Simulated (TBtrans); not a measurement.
# Electron transmission: methoxybenzenedithiol between two carbon chains

The transmission of methoxybenzenedithiol between two carbon chains, at zero bias (PBE in SIESTA and TBtrans, DZP basis). The grey steps count the channels that the perfect lead has open at each energy, the most that could pass. Both spins are treated alike.

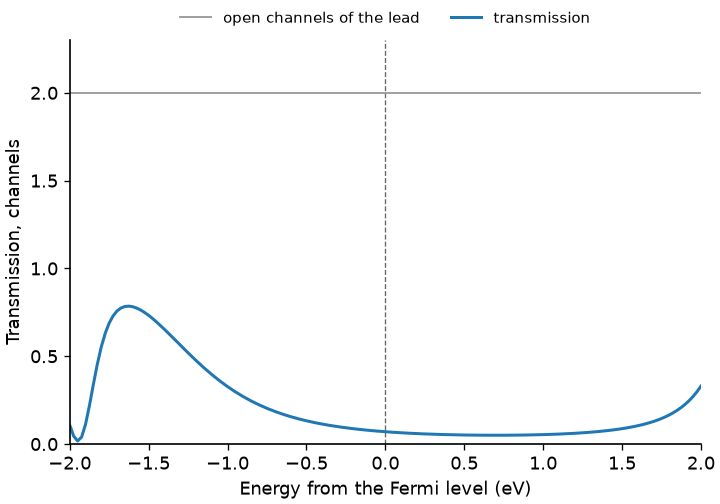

At the Fermi level the lead offers two channels for each spin, of which 0.0694 gets through. That makes a conductance of 0.0694 G₀ (G₀ = 2e²/h). Semilocal functionals put molecular levels too close to the Fermi level, which as a rule makes such conductances too large.

Unless a measurement is named, the values are calculated.

The run (TBtrans, transmission, PBE, H6C23S2O, 32 atoms, k-mesh 1×1×2, basis DZP, transverse mesh 1×1) took 12 s on 2 MPI ranks of Intel Xeon at 2.50GHz (Skylake/Cascade Lake), shared host. The earlier runs whose files it reads are not counted.
